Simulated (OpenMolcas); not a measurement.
# One shape, several levels: [SiPH6]+ (SMILES [SiH3][PH3+])

Aim: a comparison of 6 runs (TPSS/3-21G, B3LYP/6-31G*, PBE0/def2-SVP, MP2/pcseg-1, SOS-MP2/def-TZVP) of [SiPH6]+. 

The calculation is run with OpenMolcas 26.06.

8 further runs of the same task are left out: 8 set aside as unsound or not needed.

## Step 1: The structure to begin with

[SiPH6]+ has 8 atoms, charge +1, and is taken as a singlet. As SMILES, `[SiH3][PH3+]`. The shape is that of a GFN2-xTB optimisation.

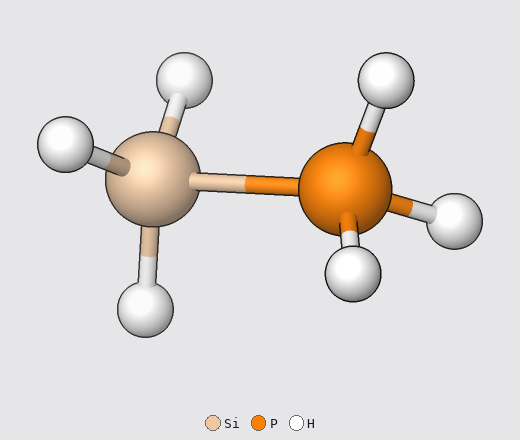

Viewed from a chosen angle; silicon light orange, phosphorus orange, hydrogen white.

## Step 2: Energy and gradient at TPSS/3-21G (run 1)

File job.inp:

```
* H6PSi Kohn-Sham DFT
>>> EXPORT MOLCAS_PRINT=2

&GATEWAY
  BasLib = $CurrDir
  Coord
  8
  angstrom
  Si      -0.470960       0.566370      -1.099950
  P        0.365010      -0.443380       0.859200
  H       -0.094330      -0.437370      -2.091670
  H       -1.888550       0.663780      -0.763060
  H        0.295360       1.809660      -1.096990
  H        0.210770       0.229090       2.051630
  H        1.715080      -0.712290       0.918170
  H       -0.132380      -1.675860       1.222670
  Basis = 3-21G
  Group = NoSym

&SEWARD
  GridInput
  Grid=UltraFine
  End of Grid

&SCF
  Charge = 1
  KSDFT = 2
  1.0 MGGA_X_TPSS
  1.0 MGGA_C_TPSS
  Thresholds = 1e-10 1e-07 1e-07 1e-05
  PrOrbitals = 1

&ALASKA
```

The basis set 3-21G is read from a file made from the Basis Set Exchange's data (not shown).

Command:

```bash
export MOLCAS_MEM=1860
pymolcas job.inp > job.log
```

The program printed:

```text
--- Start Module: gateway ---
[...]
--- Stop Module: gateway /rc=_RC_ALL_IS_WELL_ ---
[...]
      Basis functions           38
[...]
--- Start Module: scf ---
[...]
       Convergence after  13 Iterations
[...]
::    Total KS-DFT energy                            -630.9029505802
[...]
      Total spin, S                                     0.0000000000
[...]
      Total electronic charge=   34.000000
      Total            charge=    1.000000
[...]
      Dipole Moment (debye):
      Origin of the operator (angstrom)=   -0.0271    0.0306   -0.0603
                   X=  4.4288E-01               Y= -5.3591E-01               Z=  1.0398E+00           Total=  1.2508E+00
      Center of Charge (angstrom)
[...]
--- Stop Module: scf /rc=_RC_ALL_IS_WELL_ ---
[...]
--- Start Module: alaska ---
[...]
 *              Molecular gradients               *
 **************************************************
  Irreducible representation: a
 ------------------------------------------------------------------------------------------
                              X                       Y                       Z
 ------------------------------------------------------------------------------------------
  SI1              -2.07475979502991E-04    2.54123565739839E-04   -3.99660254545076E-04
  P2               -8.11500550726540E-04    1.00555550173320E-03   -1.82745113968075E-03
  H3               -1.34497235958519E-03    4.46478559937713E-03    6.36571892684312E-03
  H4                7.80446047022654E-03   -1.14416991255883E-03   -4.74468862171951E-04
  H5               -3.31941713604911E-03   -7.04077840722928E-03    1.29520473748107E-03
  H6                5.66233035867419E-03   -1.48383647995360E-02   -1.24802295735531E-02
  H7               -1.91063592115919E-02    7.31111028730136E-04    6.18756348992422E-03
  H8                1.13229344085408E-02    1.65677374237330E-02    1.33332267571884E-03
[...]
--- Stop Module: alaska /rc=_RC_ALL_IS_WELL_ ---
[...]
```

It took 17 s on 1 thread of Intel Xeon Platinum 8375C at 2.90GHz (Ice Lake), shared host; peak memory 0.37 GiB.

## Step 3: Energy and gradient at B3LYP/6-31G(d) (spherical functions) (run 2)

File mol.input:

```
&GATEWAY
BasLib = $CurrDir
Coord
8
angstrom
Si      -0.470960       0.566370      -1.099950
P        0.365010      -0.443380       0.859200
H       -0.094330      -0.437370      -2.091670
H       -1.888550       0.663780      -0.763060
H        0.295360       1.809660      -1.096990
H        0.210770       0.229090       2.051630
H        1.715080      -0.712290       0.918170
H       -0.132380      -1.675860       1.222670
Basis = 6-31Gs
Group = NoSym
&SEWARD
GridInput
Grid=UltraFine
End of Grid
&SCF
Charge = 1
KSDFT = B3LYP
Thresholds = 1e-10 1e-07 1e-07 1e-05
PrOrbitals = 1
&ALASKA
```

The basis set 6-31G* is read from a file made from the Basis Set Exchange's data (not shown).

Command:

```bash
export MOLCAS_MEM=1860
pymolcas mol.input > mol.log
```

The program printed:

```text
--- Start Module: gateway ---
[...]
--- Stop Module: gateway /rc=_RC_ALL_IS_WELL_ ---
[...]
      Basis functions           48
[...]
--- Start Module: scf ---
[...]
       Convergence after  15 Iterations
[...]
::    Total KS-DFT energy                            -634.1649731859
[...]
      Total spin, S                                     0.0000000000
[...]
      Total electronic charge=   34.000000
      Total            charge=    1.000000
[...]
      Dipole Moment (debye):
      Origin of the operator (angstrom)=   -0.0271    0.0306   -0.0603
                   X=  4.1866E-01               Y= -5.0864E-01               Z=  9.8598E-01           Total=  1.1858E+00
      Center of Charge (angstrom)
[...]
--- Stop Module: scf /rc=_RC_ALL_IS_WELL_ ---
[...]
--- Start Module: alaska ---
[...]
 *              Molecular gradients               *
 **************************************************
  Irreducible representation: a
 ------------------------------------------------------------------------------------------
                              X                       Y                       Z
 ------------------------------------------------------------------------------------------
  SI1              -3.47364225632507E-03    4.18735950374849E-03   -8.08904775092856E-03
  P2                8.00543815047128E-04   -1.09514492142582E-03    2.22114330963841E-03
  H3               -5.64289703075760E-04    2.55100748604375E-03    4.69167383295943E-03
  H4                5.26693104748510E-03   -1.04739933659864E-03    3.32626580516915E-04
  H5               -1.86867456394335E-03   -4.81583874198588E-03    1.44090145559173E-03
  H6                5.00241910126537E-03   -1.23841780514198E-02   -8.82327969735019E-03
  H7               -1.46908253203906E-02    1.25896708047524E-05    6.01781980906924E-03
  H8                9.52753787993199E-03    1.25916043908476E-02    2.20816246054678E-03
[...]
--- Stop Module: alaska /rc=_RC_ALL_IS_WELL_ ---
[...]
```

Wall time 19 s (1 thread of Intel Xeon Platinum 8375C at 2.90GHz (Ice Lake), shared host); peak memory 0.38 GiB.

Runs 3 to 4 aren't shown in full; the table further down has their settings and results.

## Step 4: A single-point energy at MP2/pcseg-1 (run 5)

File job.input:

```
&gateway
 baslib = $CurrDir
 coord
 8
 angstrom
 Si      -0.470960       0.566370      -1.099950
 P        0.365010      -0.443380       0.859200
 H       -0.094330      -0.437370      -2.091670
 H       -1.888550       0.663780      -0.763060
 H        0.295360       1.809660      -1.096990
 H        0.210770       0.229090       2.051630
 H        1.715080      -0.712290       0.918170
 H       -0.132380      -1.675860       1.222670
 basis = pcseg-1
 group = NoSym

&seward

&scf
 charge = 1
 thresholds = 1e-10 1e-07 1e-07 1e-05
 prorbitals = 1 1

&mbpt2
 frozen = 10
```

The basis set pcseg-1 is read from a file made from the Basis Set Exchange's data (not shown).

Command:

```bash
export MOLCAS_MEM=1860
pymolcas job.input > job.log
```

The program printed:

```text
--- Start Module: gateway ---
[...]
--- Stop Module: gateway /rc=_RC_ALL_IS_WELL_ ---
[...]
      Basis functions           66
[...]
--- Start Module: scf ---
[...]
       Convergence after  14 Iterations
[...]
::    Total SCF energy                               -632.8575025794
[...]
      Total spin, S                                     0.0000000000
[...]
      Total electronic charge=   34.000000
      Total            charge=    1.000000
[...]
      Dipole Moment (debye):
      Origin of the operator (angstrom)=   -0.0271    0.0306   -0.0603
                   X=  4.1505E-01               Y= -5.0771E-01               Z=  9.8260E-01           Total=  1.1813E+00
      Center of Charge (angstrom)
[...]
--- Stop Module: scf /rc=_RC_ALL_IS_WELL_ ---
[...]
--- Start Module: mbpt2 ---
[...]
WARNING!
Default frozen orbitals as non valence orbitals is overwritten by user input.
Default values:   7
[...]
       Reference weight ( Cref**2 )         =        0.91897
::    Total MBPT2 energy                             -633.0688750961
[...]
      Total MBPT2 calculations                           0.13      0.15
--- Stop Module: mbpt2 /rc=_RC_ALL_IS_WELL_ ---
[...]
```

Run time: 4.2 s. Hardware: 1 thread of Intel Xeon Platinum 8375C at 2.90GHz (Ice Lake), shared host; peak memory 0.41 GiB.

## Step 5: The energy at SOS-MP2/def-TZVP (RICD fitting) (run 6)

File test.inp:

```
&GATEWAY
 XBAS
 Si.def-TZVP
 P.def-TZVP
 H.def-TZVP
 End of Basis
 ZMAT
 Si1
 P2 1 2.357267
 H3 1 1.460429 2 100.28312
 H4 1 1.460324 3 116.92636 2 -107.3724
 H5 1 1.460488 4 116.87818 3 145.55939
 H6 2 1.377641 1 118.07173 4 -60.5884
 H7 2 1.377853 6 99.66714 1 128.85392
 H8 2 1.377866 6 99.66474 7 101.6377
 End of ZMAT
 RICD

&SEWARD

&SCF
 CHARGE = 1
 PRORBITALS = 1 2

&MBPT2
 SOSMP2
 FROZEN = 10
```

Command:

```bash
export MOLCAS_MEM=1860
pymolcas test.inp > test.log
```

The program printed:

```text
--- Start Module: gateway ---
[...]
--- Stop Module: gateway /rc=_RC_ALL_IS_WELL_ ---
[...]
      Basis functions           80
[...]
--- Start Module: scf ---
[...]
       Convergence after  12 Iterations
[...]
::    Total SCF energy                               -632.9148151907
[...]
      Total spin, S                                     0.0000000000
[...]
      Total electronic charge=   34.000000
      Total            charge=    1.000000
[...]
      Dipole Moment (debye):
      Origin of the operator (angstrom)=    0.0000    0.0002    1.2510
                   X= -3.6620E-04               Y= -3.5925E-03               Z=  1.1994E+00           Total=  1.1994E+00
      Center of Charge (angstrom)
[...]
--- Stop Module: scf /rc=_RC_ALL_IS_WELL_ ---
[...]
--- Start Module: mbpt2 ---
[...]
WARNING!
Default frozen orbitals as non valence orbitals is overwritten by user input.
Default values:   7
[...]
::    Total MBPT2 energy                             -633.1700068187
[...]
--- Stop Module: mbpt2 /rc=_RC_ALL_IS_WELL_ ---
[...]
```

Wall time 3.3 s (1 thread of Intel Xeon Platinum 8375C at 2.90GHz (Ice Lake), shared host); peak memory 0.24 GiB.

## Step 6: Overview of the runs

```csv
run,level,Cartesian functions,task,energy (Eh),HOMO energy (eV),LUMO energy (eV),HOMO–LUMO gap (eV),wall time
1,TPSS/3-21G,no,gradient,-630.902951,-14.81,-6.54,8.27,17 s
2,B3LYP/6-31G* (spherical functions),no,gradient,-634.164973,-15.49,-5.96,9.53,19 s
3,B3LYP/6-31G* (Cartesian functions),yes,gradient,-634.169186,-15.49,-5.96,9.52,22 s
4,PBE0/def2-SVP,no,gradient,-633.701965,-15.69,-5.76,9.92,23 s
5,MP2/pcseg-1,no,energy,-633.068875,-18.64,-2.49,16.14,4.2 s
6,SOS-MP2/def-TZVP (RICD fitting),no,energy,-633.170007,-18.59,-2.42,16.17,3.3 s
```

## Step 7: What came out

| quantity | value |
| --- | --- |
| run 6: total energy | -633.17001 Eh |
| run 6: HOMO energy (Hartree–Fock orbitals) | -18.59 eV |
| run 6: LUMO energy (Hartree–Fock orbitals) | -2.42 eV |
| run 6: HOMO–LUMO gap (Hartree–Fock orbitals) | 16.17 eV |
| run 6: correlation energy (10 core orbitals frozen) | -255.2 mEh |

Over runs 1, 2, 3, 4 the HOMO–LUMO gap runs from 8.27 eV (TPSS/3-21G) to 9.92 eV (PBE0/def2-SVP). The two ends differ in method and basis. Totals of different functionals can't be ranked against each other. All runs together took 89 s, the longest 23 s.
